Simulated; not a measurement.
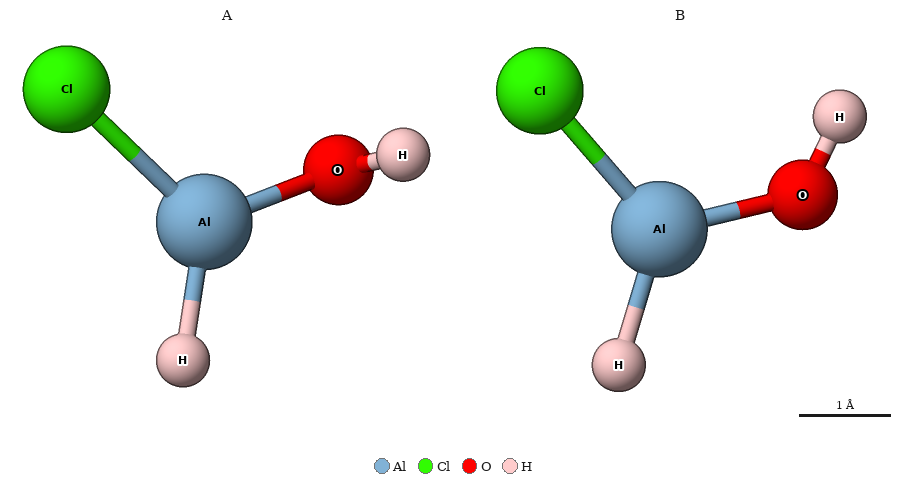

Two geometries of AlH$_{2}$OCl, drawn at one scale. One is the start of a relaxation, the other its converged end. A ball-and-stick model, seen at a tilt.

The calculation used RKS PBE0-D4/def2-SVP. Settings: no spin polarisation; force threshold 0.02 eV/Å; at most 40 steps.

### Which of the two is the end point?

Structure B is the relaxed one. The run prepares the start of a later molecular dynamics calculation, from a guessed geometry. The largest move after the best rigid fit is that of an H atom, 0.55 Å. Largest moves by element: H 0.55 Å, O 0.52 Å, Cl 0.23 Å, Al 0.12 Å. Among the contacts that change: Al–Cl 2.230 → 2.104 Å, Al–O 1.780 → 1.691 Å, H–O 1.010 → 0.958 Å, Al–H 1.560 → 1.566 Å. Bond angles that change, for instance: Al–O–H 109.5° → 127.9°. Among other motions, groups turn about Al–O by about 90°. Over 8 accepted moves (9 points after the start) the energy falls by 0.477 eV. The largest force component goes from 2.2 to 0.002 eV/Å. The line search rejected the trial step at point 4 of the run, counted from 0. Cost: 14 s on 1 thread of Arm Neoverse V2, with other jobs on the host, peak memory 0.12 GiB.
